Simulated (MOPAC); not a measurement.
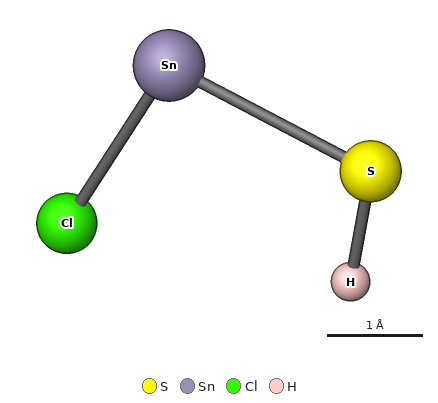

*The structure as given in the input (ball-and-stick view, seen at a tilt). Sticks mark near contacts.*

**Frequency calculation of SnHSCl**

- system: SnHSCl
- method: PM6, closed shell (MOPAC 23.2.5)

The geometry was optimised with PM6.

## Input (input.mop)
```
FORCE THERMO(200,600,200) PM6 AUX(PRECISION=6) T=10M THREADS=1
ClHSSn, PM6
[SH][Sn][Cl]
S      0.183477 1     1.492890 1    -0.417423 1
Sn    -1.366020 1    -0.365937 1    -0.335589 1
Cl     0.064172 1    -1.981537 1     0.607742 1
H      1.295902 1     0.921863 1     0.106410 1
```

Launched with:
```bash
mopac input.mop
```

## Output
```
MOPAC v23.2.5
PM6 CALCULATION RESULTS

 *  PM6        - The PM6 Hamiltonian to be used
 *  FORCE      - FORCE CALCULATION SPECIFIED
 *  THREADS=1  - MULTI-THREADING NOT USED
 *  AUX        - OUTPUT AUXILIARY INFORMATION
 *  THERMO     - THERMODYNAMIC QUANTITIES TO BE CALCULATED
FORCE THERMO(200,600,200) PM6 AUX(PRECISION=6) T=10M THREADS=1
 ClHSSn, PM6
 [SH][Sn][Cl]
   ATOM   CHEMICAL          X               Y               Z
  NUMBER   SYMBOL      (ANGSTROMS)     (ANGSTROMS)     (ANGSTROMS)

     1       S          0.18347700  *   1.49289000  *  -0.41742300  *
     2      Sn         -1.36602000  *  -0.36593700  *  -0.33558900  *
     3      Cl          0.06417200  *  -1.98153700  *   0.60774200  *
     4       H          1.29590200  *   0.92186300  *   0.10641000  *

          CARTESIAN COORDINATES

    NO.       ATOM           X           Y           Z

     1         S          0.1835      1.4929     -0.4174
     2        Sn         -1.3660     -0.3659     -0.3356
     3        Cl          0.0642     -1.9815      0.6077
     4         H          1.2959      0.9219      0.1064

           Empirical Formula: H S Sn Cl  =     4 atoms

      MOLECULAR POINT GROUP   :   Cs

      RHF CALCULATION, NO. OF DOUBLY OCCUPIED LEVELS = 9

          HEAT OF FORMATION =     -24.575538 KCALS/MOLE

          CARTESIAN COORDINATE DERIVATIVES

   NUMBER  ATOM         X            Y            Z

     1       S      0.002564    -0.016677     0.001241
     2      Sn     -0.015406     0.000845    -0.000795
     3      Cl      0.002812     0.007365     0.000596
     4       H      0.010030     0.008467    -0.001042

 DIPOLE           X         Y         Z       TOTAL
 POINT-CHG.     3.239    -3.327    -0.000     4.644
 HYBRID        -2.365     1.979     0.000     3.084
 SUM            0.874    -1.348    -0.000     1.607

          GRADIENT NORM =   0.02758

          MOLECULAR WEIGHT =  187.21

          ROTATIONAL CONSTANTS IN CM(-1)

          A =    0.15493624   B =    0.07568182   C =    0.05084535

           PRINCIPAL MOMENTS OF INERTIA IN UNITS OF 10**(-40)*GRAM-CM**2

          A =      180.6727   B =      369.8742   C =      550.5469

          ORIENTATION OF MOLECULE IN FORCE CALCULATION

    NO.       ATOM         X         Y         Z

     1          S      -2.0599   -0.4480    0.0000
     2         Sn       0.3615   -0.4480    0.0000
     3         Cl       0.7184    1.8797    0.0000
     4          H      -2.3157    0.8834   -0.0002

    FIRST DERIVATIVES WILL BE USED IN THE CALCULATION OF SECOND DERIVATIVES

          ESTIMATED TIME TO COMPLETE CALCULATION =        0.19 SECONDS

    FOR POINT-GROUP Cs   THERE ARE   2 UNIQUE SYMMETRY FUNCTIONS.

 STEP:   1 TIME =     0.01 SECS, INTEGRAL =      0.01 TIME LEFT:    599.98
 STEP:   2 TIME =     0.00 SECS, INTEGRAL =      0.01 TIME LEFT:    599.98
 STEP:   3 TIME =     0.01 SECS, INTEGRAL =      0.02 TIME LEFT:    599.98
 STEP:   4 TIME =     0.01 SECS, INTEGRAL =      0.02 TIME LEFT:    599.97
 STEP:   5 TIME =     0.01 SECS, INTEGRAL =      0.03 TIME LEFT:    599.96
 STEP:   6 TIME =     0.00 SECS, INTEGRAL =      0.03 TIME LEFT:    599.96
 STEP:   7 TIME =     0.01 SECS, INTEGRAL =      0.04 TIME LEFT:    599.95
 STEP:   8 TIME =     0.00 SECS, INTEGRAL =      0.04 TIME LEFT:    599.95
 STEP:   9 TIME =     0.01 SECS, INTEGRAL =      0.05 TIME LEFT:    599.95
 STEP:  10 TIME =     0.01 SECS, INTEGRAL =      0.05 TIME LEFT:    599.94
 STEP:  11 TIME =     0.01 SECS, INTEGRAL =      0.06 TIME LEFT:    599.93
 STEP:  12 TIME =     0.01 SECS, INTEGRAL =      0.07 TIME LEFT:    599.92

(To convert to Hartree/Bohr^2, multiply by (10^(-21) x N x a0^2)/(4.184 x 627.51) =  0.0642)

           FORCE MATRIX IN MILLIDYNES/ANGSTROM

                  S  1      Sn  2      Cl  3       H  4
 ------------------------------------------------------
     S    1   4.954951
    Sn    2   2.219426   3.202507
    Cl    3   0.206189   1.897209   1.951777
     H    4   4.068738   0.232919   0.050739   4.106967

          HEAT OF FORMATION =     -24.575538 KCALS/MOLE

          ZERO POINT ENERGY       6.314 KCAL/MOL

           NORMAL COORDINATE ANALYSIS (Total motion = 1 Angstrom)

   Root No.       1         2         3         4         5         6

                 1 A'      1 A"      2 A'      3 A'      4 A'      5 A'

                 106.0     264.4     345.3     395.3     637.7    2667.8

           1   -0.0516    0.0000    0.0551    0.4821   -0.0237    0.0056
           2   -0.2392   -0.0000   -0.0129   -0.0023   -0.0268   -0.0297
           3   -0.0000   -0.0353    0.0000    0.0000    0.0000   -0.0000
           4   -0.0555   -0.0000   -0.0444   -0.1295   -0.0027    0.0001
           5    0.0639    0.0000   -0.1624    0.0190    0.0068    0.0000
           6   -0.0000    0.0061   -0.0000   -0.0000   -0.0000    0.0000
           7    0.2413    0.0000    0.0929   -0.0116    0.0039    0.0001
           8    0.0107   -0.0000    0.5545   -0.0610   -0.0035   -0.0002
           9    0.0000   -0.0153   -0.0000    0.0000   -0.0000   -0.0000
          10   -0.3131   -0.0000    0.2114    0.3240    0.9361   -0.1964
          11   -0.2935    0.0000    0.0256   -0.0242    0.1714    0.9493
          12   -0.0000    0.9433    0.0000   -0.0000    0.0000   -0.0000

           MASS-WEIGHTED COORDINATE ANALYSIS (NORMAL COORDINATES)

   Root No.       1         2         3         4         5         6

                 1 A'      1 A"      2 A'      3 A'      4 A'      5 A'

                 106.0     264.4     345.3     395.3     637.7    2667.8

           1   -0.1303    0.0000    0.0813    0.8752   -0.1369    0.0321
           2   -0.6042   -0.0000   -0.0191   -0.0042   -0.1549   -0.1704
           3   -0.0000   -0.2051    0.0000    0.0000    0.0000   -0.0000
           4   -0.2697   -0.0000   -0.1261   -0.4523   -0.0300    0.0014
           5    0.3106    0.0000   -0.4611    0.0665    0.0759    0.0003
           6   -0.0000    0.0682   -0.0000   -0.0000   -0.0000    0.0000
           7    0.6411    0.0000    0.1442   -0.0222    0.0235    0.0006
           8    0.0284   -0.0000    0.8606   -0.1164   -0.0212   -0.0012
           9    0.0000   -0.0937   -0.0000    0.0000   -0.0000   -0.0000
          10   -0.1403   -0.0000    0.0553    0.1043    0.9585   -0.1995
          11   -0.1315    0.0000    0.0067   -0.0078    0.1755    0.9644
          12   -0.0000    0.9719    0.0000   -0.0000    0.0000   -0.0000

          DESCRIPTION OF VIBRATIONS

 VIBRATION          1    1A'         ATOM PAIR     ENERGY CONTRIBUTION    RADIAL
 FREQUENCY           106.02         S 1 -- Sn2         +86.9% (270.6%)      2.3%
 TRANSITION DIPOLE   0.7595         Sn2 -- Cl3          +7.5% ( 79.5%)      2.2%
 TRAVEL (Ang.)       0.2124         S 1 -- H 4          +5.6% ( 68.7%)     97.2%
 REDUCED MASS       14.0911
 EFFECTIVE MASS    216.6059
 FORCE CONSTANT      0.0933

 VIBRATION          2    1A"         ATOM PAIR     ENERGY CONTRIBUTION    RADIAL
 FREQUENCY           264.41         S 1 -- H 4         +99.8% ( 98.8%)      0.0%
 TRANSITION DIPOLE   0.4449         S 1 -- Sn2          +0.2% (  4.6%)      0.0%
 TRAVEL (Ang.)       0.5151
 REDUCED MASS        0.9611
 EFFECTIVE MASS      1.6394
 FORCE CONSTANT      0.0396

 VIBRATION          3    2A'         ATOM PAIR     ENERGY CONTRIBUTION    RADIAL
 FREQUENCY           345.29         Sn2 -- Cl3         +91.6% ( 99.8%)     99.8%
 TRANSITION DIPOLE   5.0422         S 1 -- Sn2          +7.0% ( 27.6%)     18.0%
 TRAVEL (Ang.)       0.0854         S 1 -- H 4          +1.4% ( 12.3%)     68.1%
 REDUCED MASS       26.7531
 EFFECTIVE MASS     50.5787
 FORCE CONSTANT      1.8793

 VIBRATION          4    3A'         ATOM PAIR     ENERGY CONTRIBUTION    RADIAL
 FREQUENCY           395.26         S 1 -- Sn2         +60.5% (101.0%)     99.7%
 TRANSITION DIPOLE   3.4340         S 1 -- H 4         +36.2% ( 78.1%)      3.4%
 TRAVEL (Ang.)       0.0843         Sn2 -- Cl3          +3.3% ( 23.8%)      6.1%
 REDUCED MASS       24.0044
 EFFECTIVE MASS     46.1575
 FORCE CONSTANT      2.2096

 VIBRATION          5    4A'         ATOM PAIR     ENERGY CONTRIBUTION    RADIAL
 FREQUENCY           637.67         S 1 -- H 4         +98.3% ( 99.3%)      1.1%
 TRANSITION DIPOLE   0.2142         S 1 -- Sn2          +1.6% ( 12.6%)     17.7%
 TRAVEL (Ang.)       0.3297
 REDUCED MASS        0.9727
 EFFECTIVE MASS      1.9303
 FORCE CONSTANT      0.2330

 VIBRATION          6    5A'         ATOM PAIR     ENERGY CONTRIBUTION    RADIAL
 FREQUENCY          2667.80         S 1 -- H 4         +99.9% (100.0%)    100.0%
 TRANSITION DIPOLE   0.8872
 TRAVEL (Ang.)       0.1608
 REDUCED MASS        0.9772
 EFFECTIVE MASS      1.3100
 FORCE CONSTANT      4.0976

      SYMMETRY NUMBER FOR POINT-GROUP Cs  =  1

          SYSTEM IS A GROUND STATE

 [SH][Sn][Cl]
 ClHSSn, PM6

          MOLECULE IS NOT LINEAR

          THERE ARE  6 GENUINE VIBRATIONS IN THIS SYSTEM
          THIS THERMODYNAMICS CALCULATION IS LIMITED TO
          MOLECULES WHICH HAVE NO INTERNAL ROTATIONS

                    CALCULATED THERMODYNAMIC PROPERTIES
                                          *
   TEMP. (K)   PARTITION FUNCTION   H.O.F.    ENTHALPY  HEAT CAPACITY ENTROPY
                                   KCAL/MOL   CAL/MOLE    CAL/K/MOL  CAL/K/MOL

 298.00  VIB.     0.5252D+01                  1260.5474     7.7000     7.5261
         ROT.     0.2164D+06                   888.2803     2.9808    27.3932
         INT.     0.1136D+07                  2148.8277    10.6808    34.9193
         TRA.     0.2476D+28                  1480.4672     4.9680    41.5849
         TOT.                      -24.576    3629.2949    15.6488    76.5043

 200.00  VIB.     0.2578D+01                   576.0378     6.0828     4.7622
         ROT.     0.1190D+06                   596.1613     2.9808    26.2045
         INT.     0.3067D+06                  1172.1991     9.0636    30.9667
         TRA.     0.1362D+28                   993.6021     4.9680    39.6038
         TOT.                      -26.039    2165.8012    14.0316    70.5705

 400.00  VIB.     0.1059D+02                  2094.2846     8.5586     9.9261
         ROT.     0.3365D+06                  1192.3226     2.9808    28.2706
         INT.     0.3565D+07                  3286.6072    11.5394    38.1968
         TRA.     0.3851D+28                  1987.2043     4.9680    43.0474
         TOT.                      -22.931    5273.8114    16.5074    81.2442

 600.00  VIB.     0.3518D+02                  3899.6608     9.3982    13.5749
         ROT.     0.6182D+06                  1788.4838     2.9808    29.4792
         INT.     0.2175D+08                  5688.1446    12.3790    43.0541
         TRA.     0.7075D+28                  2980.8064     4.9680    45.0618
         TOT.                      -19.536    8668.9510    17.3470    88.1159

   *: NOTE: HEATS OF FORMATION ARE RELATIVE TO THE
            ELEMENTS IN THEIR STANDARD STATE AT 298K
              (=  Standard Enthalpy of Formation).

            Hvib:  Zero-point energy is not included.
                   frequencies of less than zero cm-1 are not included.
            Hrot = (3/2)RT
            Htra = (3/2)RT + pV = (5/2)RT

            Heat capacity is Cp, not Cv

           FORCE CONSTANT IN CARTESIAN COORDINATES (Millidynes/A)

    ATOM   CHEMICAL       X               Y               Z
   NUMBER   SYMBOL  FORCE CONSTANT  FORCE CONSTANT  FORCE CONSTANT

      1       S        2.561422        4.164589        0.054566
      2      Sn        2.452178        2.059907        0.023164
      3      Cl        0.154139        1.892868        0.012976
      4       H        0.391523        3.938664        0.039353

 *                    *
 * JOB ENDED NORMALLY *
 *                    *

 TOTAL JOB TIME:             0.08 SECONDS

 == MOPAC DONE ==
```

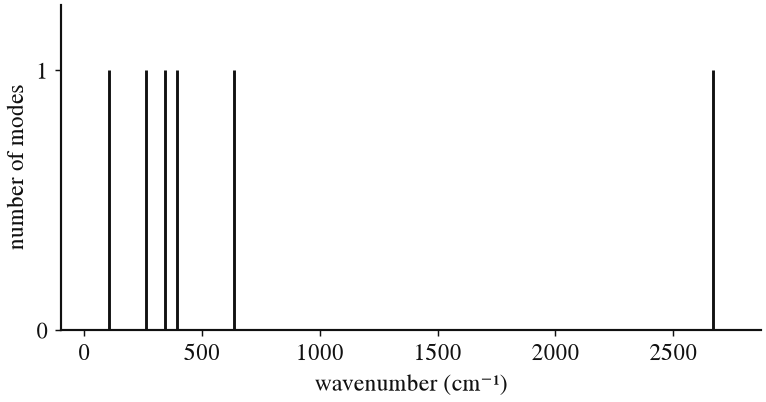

*Harmonic vibrational wavenumbers from the force constants; neighbouring modes closer than 12 cm⁻¹ are counted in one stick.*

6 modes from 106 to 2668 cm⁻¹, none imaginary.

## Summary

| quantity | value |
| --- | --- |
| outcome | converged |
| heat of formation | −24.58 kcal/mol |
| basis functions | 23 |
| zero-point energy | 0.010061 hartree |
| wavenumbers, lowest and highest | 106 and 2668 cm⁻¹ |
| hardware | 1 thread of Arm Neoverse V1, 24 GiB of memory available, shared host |
| peak memory | 0.083 GiB |

## Notes

MOPAC's energies along a path are heats of formation.
